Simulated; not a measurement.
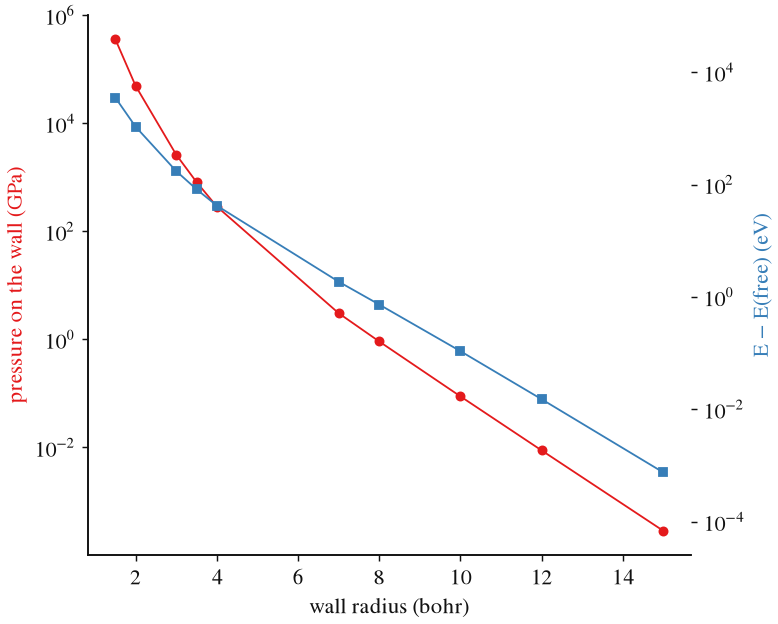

System: a free Ac atom, configuration [Rn] 6d1 7s2 (high spin). It is put inside a hard spherical wall of varying radius. Method: scalar-relativistic Kohn-Sham, r2SCAN, spin-polarised, spherical densities, finite nucleus; computed with the in-house radial solver. The plot shows the pressure on the wall (left axis) and the energy above the free species (right axis).

> Read the pressure and the energy cost of confinement.

The pressure grows from 0.00029 GPa at 15 bohr through 3.1 GPa at 7 bohr to 360000 GPa at 1.5 bohr, and the energy above the free species from 0.000750 eV through 1.87 eV to 3523 eV. The pressure is −dE/dV with V = 4πR³/3.

Timing: 11 timed runs behind this needed 0.31 to 0.44 s of wall time each (median 0.35 s), on one thread (processor not recorded).
